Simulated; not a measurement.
**Molecular dynamics, with input and output: AlH₂F (part 1 of 5)**

System: AlH₂F.
Method: RKS r2SCAN-D4/def2-SVP.

It belongs to a series of runs on one base structure; here: dynamics from the highest image of the converged band.

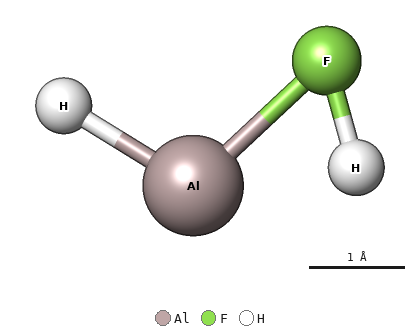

Figure 1. The structure as given in the input (ball-and-stick view, seen at a tilt). Sticks mark near contacts.

### Input file
```yaml
crystal:
  periodic: [false, false, false]
  atoms:
    - { symbol: Al, position_ang: [0.251427, 0.0, -0.4887] }
    - { symbol: F, position_ang: [0.975126, 0.0, 1.312604] }
    - { symbol: H, position_ang: [1.743645, 0.0, 0.43257] }
    - { symbol: H, position_ang: [-1.358099, 0.0, -0.325674] }
basis:
  gaussian: { orbitals: def2-SVP }
hamiltonian:
  xc: r2scan
  dispersion: d4
md:
  timestep: 0.5
  n_steps: 200
  ensemble: nve
  temperature: 300.0
  initial_velocities: maxwell_boltzmann
  seed: 8794
```

Hardware: 1 thread of Arm Neoverse V1, 24 GiB of memory available, shared host.

Launched with:
```bash
dft run input.yaml --threads 1 --pin off --max-ram 2048MiB --backend cpu --events-out ev --progress --plain --runs-dir out
```

### What the program printed
```
Engine: dft, aarch64-unknown-linux-gnu
Functional definition: r2SCAN
  parameter k0 = 0.174
  parameter k1 = 0.065
  parameter a1 = 4.9479
  exchange = r2scan_x(k0 = k0, k1 = k1, a1 = a1)
  correlation = r2scan_c
457 factors; their error is unknown
mean field evaluation 1: about -9336.4693 eV, gradient 3.0e1 eV
mean field evaluation 2: about -9324.7851 eV, gradient 8.5e1 eV
mean field evaluation 4: about -9338.1576 eV, gradient 3.1e0 eV
mean field evaluation 8: about -9338.1741 eV, gradient 6.9e-2 eV
mean field evaluation 16: about -9338.1741 eV, gradient 3.6e-6 eV
mean field -9338.17413373 eV, -343.1715697730 hartree, gradient 3.6e-6 eV, S^2 0.000000; 0 other end points of the search recorded, 0 dependent functions left out
the calculation of the forces begins
reference -9338.17414380 eV, -343.1715701429 hartree; 12, 12 occupied and 30, 30 virtual orbitals, 457 factors
md step     0: t =     0.00 fs  T =   300.0 K  F+E_penalty+E_count = -9338.18108538 eV  E_kin = 0.077556 eV  conserved = -9338.10352938 eV  (27 SCF iters)
these checks for a lower state are left out or cut short: starts, cluster_reference, orbital_swaps, neighbouring_geometries, increment
457 factors; their error is unknown
mean field -9338.17330620 eV, -343.1715393615 hartree, gradient 1.5e-5 eV, S^2 0.000000; 0 other end points of the search recorded, 0 dependent functions left out
the calculation of the forces begins
reference -9338.17331627 eV, -343.1715397319 hartree; 12, 12 occupied and 30, 30 virtual orbitals, 457 factors
md step     1: t =     0.50 fs  T =   296.7 K  F+E_penalty+E_count = -9338.18023841 eV  E_kin = 0.076710 eV  conserved = -9338.10352813 eV  (28 SCF iters)
[... from here on the SCF iterations and repeated set-up lines of each step are left out, up to the last step ...]
md step     2: t =     1.00 fs  T =   287.0 K  F+E_penalty+E_count = -9338.17771582 eV  E_kin = 0.074199 eV  conserved = -9338.10351665 eV  (28 SCF iters)
md step     3: t =     1.50 fs  T =   271.6 K  F+E_penalty+E_count = -9338.17371669 eV  E_kin = 0.070221 eV  conserved = -9338.10349533 eV  (28 SCF iters)
md step     4: t =     2.00 fs  T =   251.9 K  F+E_penalty+E_count = -9338.16859536 eV  E_kin = 0.065129 eV  conserved = -9338.10346619 eV  (28 SCF iters)
md step     5: t =     2.50 fs  T =   229.8 K  F+E_penalty+E_count = -9338.16282856 eV  E_kin = 0.059396 eV  conserved = -9338.10343237 eV  (28 SCF iters)
md step     6: t =     3.00 fs  T =   207.2 K  F+E_penalty+E_count = -9338.15696421 eV  E_kin = 0.053566 eV  conserved = -9338.10339800 eV  (28 SCF iters)
md step     7: t =     3.50 fs  T =   186.4 K  F+E_penalty+E_count = -9338.15155626 eV  E_kin = 0.048189 eV  conserved = -9338.10336752 eV  (28 SCF iters)
md step     8: t =     4.00 fs  T =   169.2 K  F+E_penalty+E_count = -9338.14709458 eV  E_kin = 0.043750 eV  conserved = -9338.10334503 eV  (28 SCF iters)
md step     9: t =     4.50 fs  T =   157.1 K  F+E_penalty+E_count = -9338.14394039 eV  E_kin = 0.040607 eV  conserved = -9338.10333360 eV  (28 SCF iters)
md step    10: t =     5.00 fs  T =   150.6 K  F+E_penalty+E_count = -9338.14227784 eV  E_kin = 0.038943 eV  conserved = -9338.10333482 eV  (29 SCF iters)
md step    11: t =     5.50 fs  T =   149.9 K  F+E_penalty+E_count = -9338.14208988 eV  E_kin = 0.038742 eV  conserved = -9338.10334821 eV  (29 SCF iters)
md step    12: t =     6.00 fs  T =   153.9 K  F+E_penalty+E_count = -9338.14316404 eV  E_kin = 0.039792 eV  conserved = -9338.10337182 eV  (28 SCF iters)
md step    13: t =     6.50 fs  T =   161.4 K  F+E_penalty+E_count = -9338.14512557 eV  E_kin = 0.041724 eV  conserved = -9338.10340193 eV  (28 SCF iters)
md step    14: t =     7.00 fs  T =   170.4 K  F+E_penalty+E_count = -9338.14749473 eV  E_kin = 0.044061 eV  conserved = -9338.10343406 eV  (28 SCF iters)
md step    15: t =     7.50 fs  T =   179.1 K  F+E_penalty+E_count = -9338.14975741 eV  E_kin = 0.046294 eV  conserved = -9338.10346357 eV  (28 SCF iters)
md step    16: t =     8.00 fs  T =   185.5 K  F+E_penalty+E_count = -9338.15143821 eV  E_kin = 0.047952 eV  conserved = -9338.10348642 eV  (29 SCF iters)
md step    17: t =     8.50 fs  T =   188.2 K  F+E_penalty+E_count = -9338.15216488 eV  E_kin = 0.048665 eV  conserved = -9338.10349972 eV  (28 SCF iters)
md step    18: t =     9.00 fs  T =   186.5 K  F+E_penalty+E_count = -9338.15171501 eV  E_kin = 0.048213 eV  conserved = -9338.10350198 eV  (29 SCF iters)
md step    19: t =     9.50 fs  T =   180.1 K  F+E_penalty+E_count = -9338.15004078 eV  E_kin = 0.046548 eV  conserved = -9338.10349316 eV  (26 SCF iters)
md step    20: t =    10.00 fs  T =   169.4 K  F+E_penalty+E_count = -9338.14727095 eV  E_kin = 0.043796 eV  conserved = -9338.10347452 eV  (28 SCF iters)
md step    21: t =    10.50 fs  T =   155.7 K  F+E_penalty+E_count = -9338.14369220 eV  E_kin = 0.040244 eV  conserved = -9338.10344816 eV  (29 SCF iters)
md step    22: t =    11.00 fs  T =   140.4 K  F+E_penalty+E_count = -9338.13971541 eV  E_kin = 0.036298 eV  conserved = -9338.10341693 eV  (29 SCF iters)
md step    23: t =    11.50 fs  T =   125.5 K  F+E_penalty+E_count = -9338.13583127 eV  E_kin = 0.032447 eV  conserved = -9338.10338389 eV  (28 SCF iters)
md step    24: t =    12.00 fs  T =   113.0 K  F+E_penalty+E_count = -9338.13256144 eV  E_kin = 0.029209 eV  conserved = -9338.10335211 eV  (29 SCF iters)
md step    25: t =    12.50 fs  T =   104.8 K  F+E_penalty+E_count = -9338.13040915 eV  E_kin = 0.027085 eV  conserved = -9338.10332453 eV  (29 SCF iters)
md step    26: t =    13.00 fs  T =   102.5 K  F+E_penalty+E_count = -9338.12981213 eV  E_kin = 0.026508 eV  conserved = -9338.10330380 eV  (28 SCF iters)
md step    27: t =    13.50 fs  T =   107.6 K  F+E_penalty+E_count = -9338.13109983 eV  E_kin = 0.027807 eV  conserved = -9338.10329235 eV  (29 SCF iters)
md step    28: t =    14.00 fs  T =   120.5 K  F+E_penalty+E_count = -9338.13445547 eV  E_kin = 0.031163 eV  conserved = -9338.10329231 eV  (28 SCF iters)
md step    29: t =    14.50 fs  T =   141.5 K  F+E_penalty+E_count = -9338.13988376 eV  E_kin = 0.036578 eV  conserved = -9338.10330546 eV  (27 SCF iters)
md step    30: t =    15.00 fs  T =   169.6 K  F+E_penalty+E_count = -9338.14718577 eV  E_kin = 0.043853 eV  conserved = -9338.10333301 eV  (28 SCF iters)
md step    31: t =    15.50 fs  T =   203.4 K  F+E_penalty+E_count = -9338.15594517 eV  E_kin = 0.052570 eV  conserved = -9338.10337503 eV  (27 SCF iters)
md step    32: t =    16.00 fs  T =   240.2 K  F+E_penalty+E_count = -9338.16553417 eV  E_kin = 0.062105 eV  conserved = -9338.10342958 eV  (28 SCF iters)
md step    33: t =    16.50 fs  T =   277.2 K  F+E_penalty+E_count = -9338.17515277 eV  E_kin = 0.071661 eV  conserved = -9338.10349140 eV  (28 SCF iters)
md step    34: t =    17.00 fs  T =   310.9 K  F+E_penalty+E_count = -9338.18391940 eV  E_kin = 0.080369 eV  conserved = -9338.10355070 eV  (28 SCF iters)
md step    35: t =    17.50 fs  T =   338.2 K  F+E_penalty+E_count = -9338.19102904 eV  E_kin = 0.087436 eV  conserved = -9338.10359279 eV  (28 SCF iters)
md step    36: t =    18.00 fs  T =   357.3 K  F+E_penalty+E_count = -9338.19597767 eV  E_kin = 0.092377 eV  conserved = -9338.10360071 eV  (28 SCF iters)
md step    37: t =    18.50 fs  T =   368.4 K  F+E_penalty+E_count = -9338.19881122 eV  E_kin = 0.095250 eV  conserved = -9338.10356152 eV  (28 SCF iters)
md step    38: t =    19.00 fs  T =   374.5 K  F+E_penalty+E_count = -9338.20029826 eV  E_kin = 0.096822 eV  conserved = -9338.10347617 eV  (25 SCF iters)
md step    39: t =    19.50 fs  T =   381.1 K  F+E_penalty+E_count = -9338.20188271 eV  E_kin = 0.098515 eV  conserved = -9338.10336750 eV  (28 SCF iters)
md step    40: t =    20.00 fs  T =   394.7 K  F+E_penalty+E_count = -9338.20531179 eV  E_kin = 0.102035 eV  conserved = -9338.10327711 eV  (28 SCF iters)
md step    41: t =    20.50 fs  T =   420.7 K  F+E_penalty+E_count = -9338.21199855 eV  E_kin = 0.108751 eV  conserved = -9338.10324734 eV  (28 SCF iters)
md step    42: t =    21.00 fs  T =   460.7 K  F+E_penalty+E_count = -9338.22239304 eV  E_kin = 0.119097 eV  conserved = -9338.10329648 eV  (28 SCF iters)
md step    43: t =    21.50 fs  T =   511.8 K  F+E_penalty+E_count = -9338.23572091 eV  E_kin = 0.132315 eV  conserved = -9338.10340601 eV  (29 SCF iters)
md step    44: t =    22.00 fs  T =   567.6 K  F+E_penalty+E_count = -9338.25027055 eV  E_kin = 0.146740 eV  conserved = -9338.10353099 eV  (28 SCF iters)
md step    45: t =    22.50 fs  T =   620.7 K  F+E_penalty+E_count = -9338.26407674 eV  E_kin = 0.160452 eV  conserved = -9338.10362508 eV  (29 SCF iters)
md step    46: t =    23.00 fs  T =   665.2 K  F+E_penalty+E_count = -9338.27563349 eV  E_kin = 0.171972 eV  conserved = -9338.10366157 eV  (29 SCF iters)
md step    47: t =    23.50 fs  T =   698.9 K  F+E_penalty+E_count = -9338.28432142 eV  E_kin = 0.180682 eV  conserved = -9338.10363893 eV  (28 SCF iters)
md step    48: t =    24.00 fs  T =   722.9 K  F+E_penalty+E_count = -9338.29045498 eV  E_kin = 0.186882 eV  conserved = -9338.10357311 eV  (29 SCF iters)
md step    49: t =    24.50 fs  T =   741.0 K  F+E_penalty+E_count = -9338.29504751 eV  E_kin = 0.191560 eV  conserved = -9338.10348719 eV  (29 SCF iters)
md step    50: t =    25.00 fs  T =   758.3 K  F+E_penalty+E_count = -9338.29945122 eV  E_kin = 0.196047 eV  conserved = -9338.10340390 eV  (28 SCF iters)
md step    51: t =    25.50 fs  T =   780.0 K  F+E_penalty+E_count = -9338.30499270 eV  E_kin = 0.201650 eV  conserved = -9338.10334240 eV  (29 SCF iters)
md step    52: t =    26.00 fs  T =   809.8 K  F+E_penalty+E_count = -9338.31265815 eV  E_kin = 0.209340 eV  conserved = -9338.10331842 eV  (27 SCF iters)
md step    53: t =    26.50 fs  T =   849.0 K  F+E_penalty+E_count = -9338.32283743 eV  E_kin = 0.219493 eV  conserved = -9338.10334450 eV  (28 SCF iters)
md step    54: t =    27.00 fs  T =   896.3 K  F+E_penalty+E_count = -9338.33513094 eV  E_kin = 0.231703 eV  conserved = -9338.10342819 eV  (28 SCF iters)
md step    55: t =    27.50 fs  T =   946.5 K  F+E_penalty+E_count = -9338.34825404 eV  E_kin = 0.244688 eV  conserved = -9338.10356616 eV  (28 SCF iters)
md step    56: t =    28.00 fs  T =   991.8 K  F+E_penalty+E_count = -9338.36012989 eV  E_kin = 0.256396 eV  conserved = -9338.10373411 eV  (25 SCF iters)
md step    57: t =    28.50 fs  T =  1022.9 K  F+E_penalty+E_count = -9338.36831169 eV  E_kin = 0.264433 eV  conserved = -9338.10387911 eV  (27 SCF iters)
md step    58: t =    29.00 fs  T =  1032.4 K  F+E_penalty+E_count = -9338.37083258 eV  E_kin = 0.266908 eV  conserved = -9338.10392421 eV  (28 SCF iters)
md step    59: t =    29.50 fs  T =  1019.5 K  F+E_penalty+E_count = -9338.36735776 eV  E_kin = 0.263552 eV  conserved = -9338.10380526 eV  (28 SCF iters)
md step    60: t =    30.00 fs  T =   992.3 K  F+E_penalty+E_count = -9338.36006251 eV  E_kin = 0.256529 eV  conserved = -9338.10353380 eV  (28 SCF iters)
md step    61: t =    30.50 fs  T =   967.4 K  F+E_penalty+E_count = -9338.35332550 eV  E_kin = 0.250088 eV  conserved = -9338.10323732 eV  (28 SCF iters)
md step    62: t =    31.00 fs  T =   961.8 K  F+E_penalty+E_count = -9338.35174083 eV  E_kin = 0.248638 eV  conserved = -9338.10310256 eV  (29 SCF iters)
md step    63: t =    31.50 fs  T =   983.0 K  F+E_penalty+E_count = -9338.35735426 eV  E_kin = 0.254123 eV  conserved = -9338.10323148 eV  (27 SCF iters)
md step    64: t =    32.00 fs  T =  1023.7 K  F+E_penalty+E_count = -9338.36820351 eV  E_kin = 0.264658 eV  conserved = -9338.10354521 eV  (29 SCF iters)
md step    65: t =    32.50 fs  T =  1066.3 K  F+E_penalty+E_count = -9338.37949849 eV  E_kin = 0.275649 eV  conserved = -9338.10384926 eV  (28 SCF iters)
md step    66: t =    33.00 fs  T =  1092.9 K  F+E_penalty+E_count = -9338.38652208 eV  E_kin = 0.282538 eV  conserved = -9338.10398449 eV  (27 SCF iters)
md step    67: t =    33.50 fs  T =  1095.3 K  F+E_penalty+E_count = -9338.38707197 eV  E_kin = 0.283157 eV  conserved = -9338.10391479 eV  (27 SCF iters)
md step    68: t =    34.00 fs  T =  1076.9 K  F+E_penalty+E_count = -9338.38210666 eV  E_kin = 0.278401 eV  conserved = -9338.10370552 eV  (27 SCF iters)
md step    69: t =    34.50 fs  T =  1049.7 K  F+E_penalty+E_count = -9338.37481584 eV  E_kin = 0.271358 eV  conserved = -9338.10345812 eV  (27 SCF iters)
md step    70: t =    35.00 fs  T =  1028.1 K  F+E_penalty+E_count = -9338.36905806 eV  E_kin = 0.265796 eV  conserved = -9338.10326199 eV  (28 SCF iters)
md step    71: t =    35.50 fs  T =  1024.1 K  F+E_penalty+E_count = -9338.36792194 eV  E_kin = 0.264744 eV  conserved = -9338.10317784 eV  (27 SCF iters)
md step    72: t =    36.00 fs  T =  1042.4 K  F+E_penalty+E_count = -9338.37272522 eV  E_kin = 0.269489 eV  conserved = -9338.10323633 eV  (28 SCF iters)
md step    73: t =    36.50 fs  T =  1079.5 K  F+E_penalty+E_count = -9338.38251897 eV  E_kin = 0.279084 eV  conserved = -9338.10343525 eV  (27 SCF iters)
md step    74: t =    37.00 fs  T =  1123.4 K  F+E_penalty+E_count = -9338.39416092 eV  E_kin = 0.290433 eV  conserved = -9338.10372767 eV  (28 SCF iters)
md step    75: t =    37.50 fs  T =  1157.0 K  F+E_penalty+E_count = -9338.40312360 eV  E_kin = 0.299114 eV  conserved = -9338.10401004 eV  (25 SCF iters)
md step    76: t =    38.00 fs  T =  1164.5 K  F+E_penalty+E_count = -9338.40516883 eV  E_kin = 0.301034 eV  conserved = -9338.10413498 eV  (28 SCF iters)
md step    77: t =    38.50 fs  T =  1139.6 K  F+E_penalty+E_count = -9338.39860333 eV  E_kin = 0.294621 eV  conserved = -9338.10398234 eV  (29 SCF iters)
md step    78: t =    39.00 fs  T =  1092.4 K  F+E_penalty+E_count = -9338.38597754 eV  E_kin = 0.282398 eV  conserved = -9338.10358002 eV  (28 SCF iters)
md step    79: t =    39.50 fs  T =  1045.6 K  F+E_penalty+E_count = -9338.37348402 eV  E_kin = 0.270319 eV  conserved = -9338.10316508 eV  (27 SCF iters)
md step    80: t =    40.00 fs  T =  1022.4 K  F+E_penalty+E_count = -9338.36734490 eV  E_kin = 0.264302 eV  conserved = -9338.10304297 eV  (26 SCF iters)
md step    81: t =    40.50 fs  T =  1029.1 K  F+E_penalty+E_count = -9338.36935988 eV  E_kin = 0.266048 eV  conserved = -9338.10331168 eV  (27 SCF iters)
md step    82: t =    41.00 fs  T =  1051.2 K  F+E_penalty+E_count = -9338.37551686 eV  E_kin = 0.271757 eV  conserved = -9338.10376017 eV  (26 SCF iters)
md step    83: t =    41.50 fs  T =  1063.7 K  F+E_penalty+E_count = -9338.37906440 eV  E_kin = 0.274992 eV  conserved = -9338.10407236 eV  (27 SCF iters)
md step    84: t =    42.00 fs  T =  1048.7 K  F+E_penalty+E_count = -9338.37519540 eV  E_kin = 0.271112 eV  conserved = -9338.10408377 eV  (27 SCF iters)
md step    85: t =    42.50 fs  T =  1004.9 K  F+E_penalty+E_count = -9338.36363360 eV  E_kin = 0.259794 eV  conserved = -9338.10383991 eV  (27 SCF iters)
md step    86: t =    43.00 fs  T =   946.1 K  F+E_penalty+E_count = -9338.34809169 eV  E_kin = 0.244597 eV  conserved = -9338.10349497 eV  (27 SCF iters)
md step    87: t =    43.50 fs  T =   892.6 K  F+E_penalty+E_count = -9338.33396055 eV  E_kin = 0.230759 eV  conserved = -9338.10320169 eV  (27 SCF iters)
md step    88: t =    44.00 fs  T =   861.9 K  F+E_penalty+E_count = -9338.32589210 eV  E_kin = 0.222831 eV  conserved = -9338.10306104 eV  (27 SCF iters)
md step    89: t =    44.50 fs  T =   862.7 K  F+E_penalty+E_count = -9338.32613595 eV  E_kin = 0.223020 eV  conserved = -9338.10311574 eV  (27 SCF iters)
md step    90: t =    45.00 fs  T =   891.5 K  F+E_penalty+E_count = -9338.33381875 eV  E_kin = 0.230465 eV  conserved = -9338.10335346 eV  (27 SCF iters)
md step    91: t =    45.50 fs  T =   934.0 K  F+E_penalty+E_count = -9338.34515795 eV  E_kin = 0.241455 eV  conserved = -9338.10370247 eV  (26 SCF iters)
md step    92: t =    46.00 fs  T =   969.5 K  F+E_penalty+E_count = -9338.35466373 eV  E_kin = 0.250637 eV  conserved = -9338.10402642 eV  (27 SCF iters)
md step    93: t =    46.50 fs  T =   979.4 K  F+E_penalty+E_count = -9338.35733587 eV  E_kin = 0.253186 eV  conserved = -9338.10414981 eV  (26 SCF iters)
md step    94: t =    47.00 fs  T =   957.0 K  F+E_penalty+E_count = -9338.35136001 eV  E_kin = 0.247410 eV  conserved = -9338.10394984 eV  (25 SCF iters)
md step    95: t =    47.50 fs  T =   914.3 K  F+E_penalty+E_count = -9338.33984665 eV  E_kin = 0.236353 eV  conserved = -9338.10349317 eV  (26 SCF iters)
md step    96: t =    48.00 fs  T =   876.5 K  F+E_penalty+E_count = -9338.32966108 eV  E_kin = 0.226585 eV  conserved = -9338.10307614 eV  (27 SCF iters)
md step    97: t =    48.50 fs  T =   866.3 K  F+E_penalty+E_count = -9338.32697462 eV  E_kin = 0.223952 eV  conserved = -9338.10302220 eV  (27 SCF iters)
md step    98: t =    49.00 fs  T =   886.6 K  F+E_penalty+E_count = -9338.33257488 eV  E_kin = 0.229199 eV  conserved = -9338.10337572 eV  (28 SCF iters)
md step    99: t =    49.50 fs  T =   918.2 K  F+E_penalty+E_count = -9338.34123341 eV  E_kin = 0.237378 eV  conserved = -9338.10385589 eV  (28 SCF iters)
md step   100: t =    50.00 fs  T =   934.7 K  F+E_penalty+E_count = -9338.34576473 eV  E_kin = 0.241633 eV  conserved = -9338.10413166 eV  (27 SCF iters)
md step   101: t =    50.50 fs  T =   920.1 K  F+E_penalty+E_count = -9338.34194179 eV  E_kin = 0.237865 eV  conserved = -9338.10407714 eV  (27 SCF iters)
md step   102: t =    51.00 fs  T =   877.1 K  F+E_penalty+E_count = -9338.33053319 eV  E_kin = 0.226751 eV  conserved = -9338.10378244 eV  (27 SCF iters)
md step   103: t =    51.50 fs  T =   822.6 K  F+E_penalty+E_count = -9338.31608170 eV  E_kin = 0.212658 eV  conserved = -9338.10342325 eV  (27 SCF iters)
md step   104: t =    52.00 fs  T =   777.8 K  F+E_penalty+E_count = -9338.30423561 eV  E_kin = 0.201084 eV  conserved = -9338.10315168 eV  (29 SCF iters)
md step   105: t =    52.50 fs  T =   759.2 K  F+E_penalty+E_count = -9338.29931656 eV  E_kin = 0.196259 eV  conserved = -9338.10305750 eV  (28 SCF iters)
md step   106: t =    53.00 fs  T =   772.3 K  F+E_penalty+E_count = -9338.30282688 eV  E_kin = 0.199658 eV  conserved = -9338.10316890 eV  (27 SCF iters)
md step   107: t =    53.50 fs  T =   810.5 K  F+E_penalty+E_count = -9338.31297498 eV  E_kin = 0.209519 eV  conserved = -9338.10345585 eV  (28 SCF iters)
md step   108: t =    54.00 fs  T =   856.3 K  F+E_penalty+E_count = -9338.32519556 eV  E_kin = 0.221372 eV  conserved = -9338.10382369 eV  (27 SCF iters)
md step   109: t =    54.50 fs  T =   888.2 K  F+E_penalty+E_count = -9338.33372959 eV  E_kin = 0.229617 eV  conserved = -9338.10411216 eV  (27 SCF iters)
md step   110: t =    55.00 fs  T =   889.8 K  F+E_penalty+E_count = -9338.33418287 eV  E_kin = 0.230043 eV  conserved = -9338.10413987 eV  (27 SCF iters)
md step   111: t =    55.50 fs  T =   860.4 K  F+E_penalty+E_count = -9338.32626585 eV  E_kin = 0.222441 eV  conserved = -9338.10382459 eV  (28 SCF iters)
md step   112: t =    56.00 fs  T =   818.3 K  F+E_penalty+E_count = -9338.31486424 eV  E_kin = 0.211544 eV  conserved = -9338.10332005 eV  (28 SCF iters)
md step   113: t =    56.50 fs  T =   791.4 K  F+E_penalty+E_count = -9338.30756917 eV  E_kin = 0.204584 eV  conserved = -9338.10298485 eV  (24 SCF iters)
md step   114: t =    57.00 fs  T =   797.8 K  F+E_penalty+E_count = -9338.30935246 eV  E_kin = 0.206260 eV  conserved = -9338.10309288 eV  (27 SCF iters)
md step   115: t =    57.50 fs  T =   831.8 K  F+E_penalty+E_count = -9338.31860252 eV  E_kin = 0.215045 eV  conserved = -9338.10355792 eV  (27 SCF iters)
md step   116: t =    58.00 fs  T =   867.8 K  F+E_penalty+E_count = -9338.32836107 eV  E_kin = 0.224339 eV  conserved = -9338.10402229 eV  (27 SCF iters)
md step   117: t =    58.50 fs  T =   879.4 K  F+E_penalty+E_count = -9338.33153643 eV  E_kin = 0.227344 eV  conserved = -9338.10419270 eV  (27 SCF iters)
md step   118: t =    59.00 fs  T =   856.1 K  F+E_penalty+E_count = -9338.32535591 eV  E_kin = 0.221327 eV  conserved = -9338.10402885 eV  (27 SCF iters)
```

The r2SCAN-D4/def2-SVP dynamics run behind this (4 atoms in its input) took 4.3 min of wall time on one thread of Arm Neoverse V1. The machine was shared, so the time is rough. The program was a development build.
